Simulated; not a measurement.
Cl2H3NOSi

Input file:

```
crystal:
  periodic: [false, false, false]
  atoms:
    - {symbol: Si, position_ang: [-0.978721, 0.035088, 0.062485]}
    - {symbol: N, position_ang: [0.913685, -0.214534, -0.171753]}
    - {symbol: O, position_ang: [-1.635434, -1.137216, -0.641849]}
    - {symbol: H, position_ang: [1.098442, -0.251144, -1.171786]}
    - {symbol: Cl, position_ang: [-1.081322, 1.956821, -0.665121]}
    - {symbol: Cl, position_ang: [-0.966143, 0.224386, 2.111133]}
    - {symbol: H, position_ang: [1.157062, -1.119442, 0.225036]}
    - {symbol: H, position_ang: [1.492533, 0.505939, 0.251852]}
basis:
  gaussian: {orbitals: def2-TZVPP}
hamiltonian: {xc: pbe0, dispersion: d4}
output: {orbitals: {seedname: orbitals}}
```

Command:

```sh
dft run in.yaml --threads 4 --pin off --events-out ev --progress --plain --max-ram 9574MiB
```

The product side of a reaction path; geometry: PBE0-D4/def2-TZVP.

Level of theory: RKS PBE0-D4/def2-TZVPP.

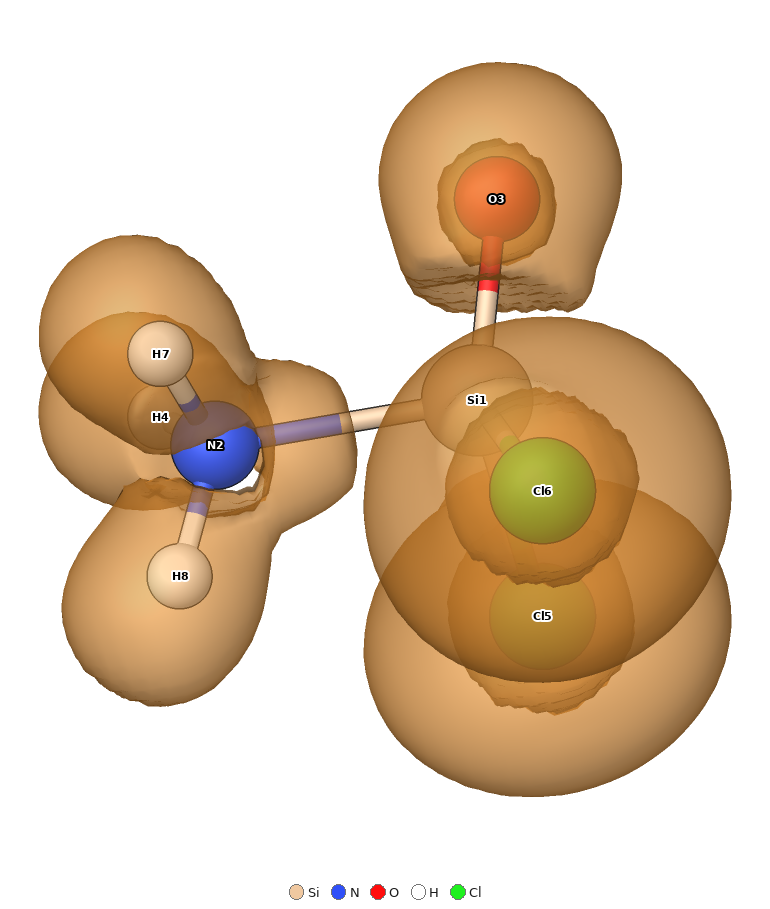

Figure 1. Isosurface of the ELF at 0.75 (orange), seen from one side. Core shells and regions of very low density are left out.

Where are the electrons localised?

Answer. The surface consists of two regions on Cl in which the atom's valence shell and bonds are merged, one region wrapped around O (its lone pairs, merged into a ring or cap) and one joined region spread over several atoms (H, N), in which their bonds and any lone pairs are merged. Profiles from the grid: Si–O (1.52 Å): the ELF peaks at about 0.80 between the atoms (a polar covalent bond). Si–N (1.92 Å): the ELF peaks at about 0.95 between the atoms (a shared but strongly polarised pair).

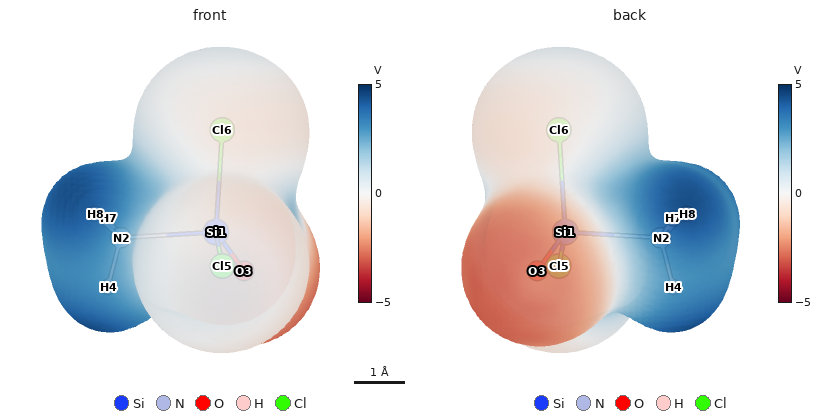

Figure 2. The molecular electrostatic potential painted on the density surface at 0.004 e/bohr³, seen from the front and from behind; red is negative and blue positive.

Describe the electrostatic potential map.

Answer. The most negative region (about −3.0 V) lies over O3, the most positive (about +4.4 V) over H4, H7 and H8. Cl5 shows a σ-hole: about +0.4 V at the tip opposite its bond, against about −0.2 V on its flanks. Cl6 shows a σ-hole: about +0.4 V at the tip opposite its bond, against about −0.1 V on its flanks. O3 is a likely acceptor of a hydrogen bond.

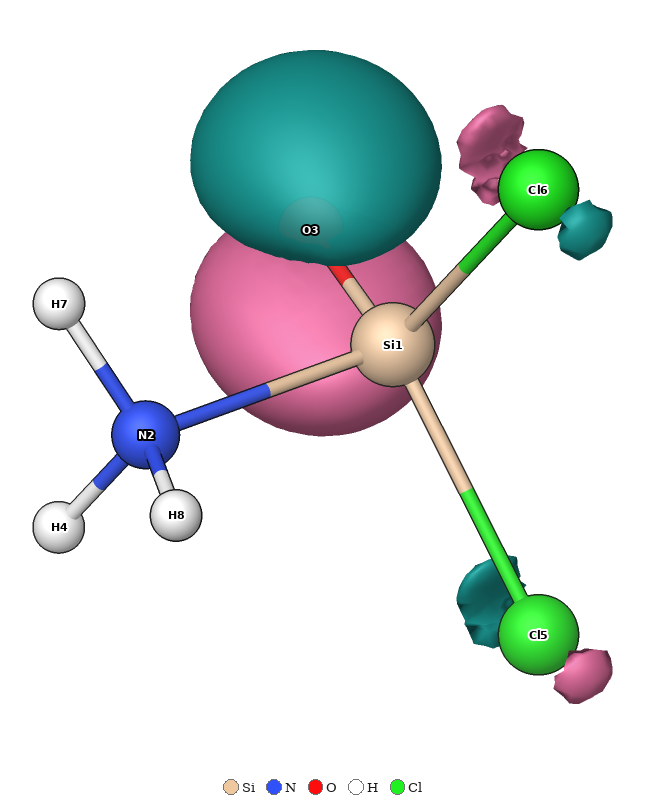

Figure 3. The HOMO at ±0.2 Å⁻³ᐟ² (teal and pink are the two phases), seen at a tilt.

Describe this orbital and give its energy.

Answer. By Hirshfeld shares it lies mainly on O3 (about 70 %), Si1 (about 15 %), Cl5 (about 5 %) and Cl6 (about 5 %); largely a lone pair of O3. Its energy is −7.55 eV.

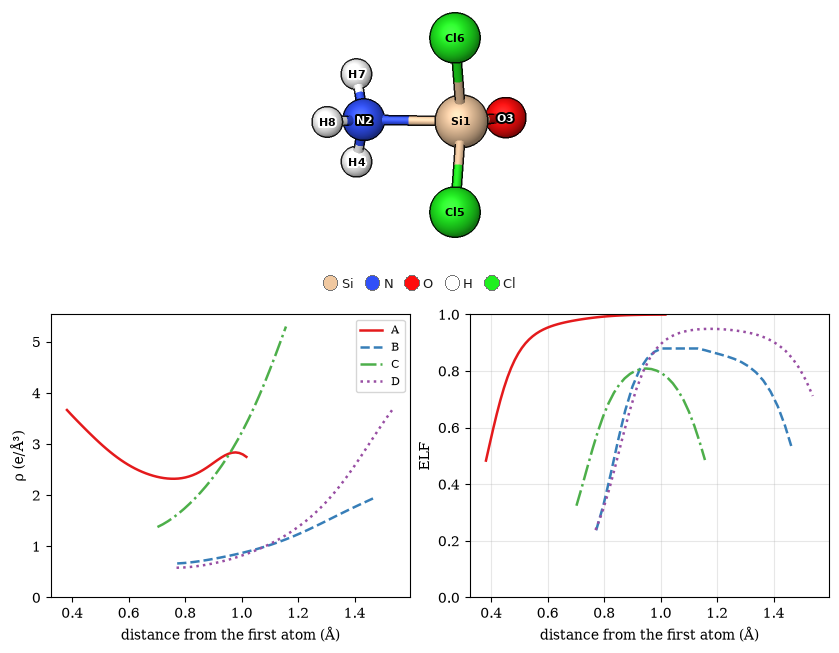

Figure 4. Total electron density and ELF along straight lines between neighbouring atoms. The curves leave out the atomic cores. The structure is drawn too.

Which curve belongs to which contact (N–H, Si–Cl, Si–N and Si–O)? The first atom named is at distance zero.

Answer. Curve A: N–H (1.02 Å): the density is about 3 e/Å³ at the midpoint; the ELF climbs to about 1 towards the hydrogen, as it does in any bond to H; a covalent bond by its length. Curve B: Si–Cl (2.06 Å): ρ at the midpoint is about 0.91 e/Å³; the ELF peaks at about 0.90 between the atoms (a polar covalent bond). Curve C: Si–O (1.52 Å): ρ at the midpoint is about 1.6 e/Å³; the ELF peaks at about 0.80 between the atoms; a short, strongly polar bond. Curve D: Si–N (1.92 Å): ρ is about 0.75 e/Å³ halfway; the ELF peaks at about 0.95 between the atoms; a polar covalent bond.

The PBE0-D4/def2-TZVPP run behind this (8 atoms in its input) took 2.9 s on 4 threads of virtual AMD Turin. The host was shared with other jobs. The program was a development build.
